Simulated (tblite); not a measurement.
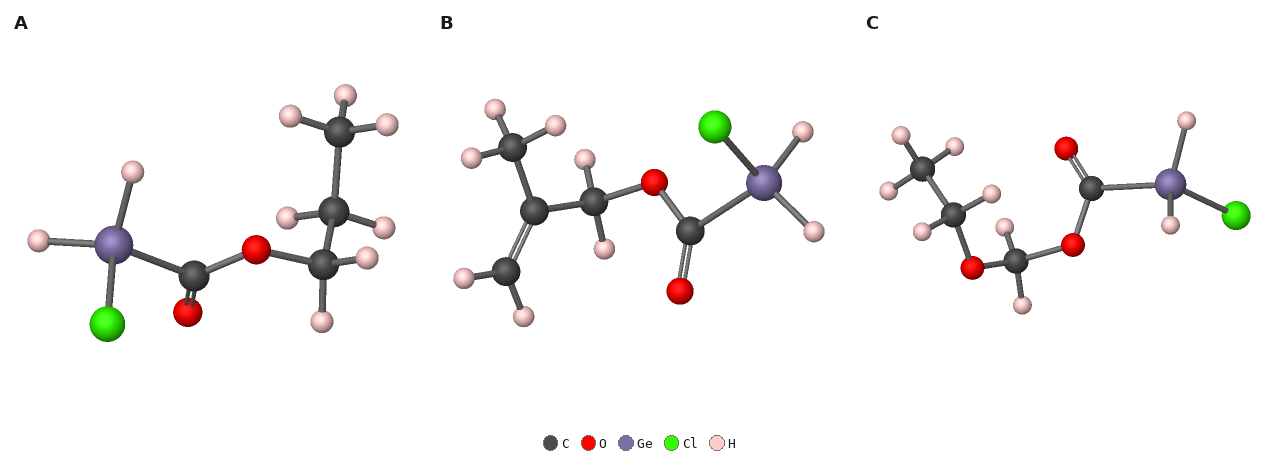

(Drawn from a calculation with tblite.)

> Which panel belongs to which SMILES?
(1) CCOCO[C](=O)[GeH2][Cl]
(2) C=C(C)CO[C](=O)[GeH2][Cl]
(3) CCCO[C](=O)[GeH2][Cl]

A is (3), B is (2), C is (1).

Time and hardware: 3 timed runs behind this (inputs of 17 to 18 atoms) took 0.67 to 0.92 s of wall time each, on one thread of Intel Xeon Platinum 8488C. The hosts were shared with other jobs.
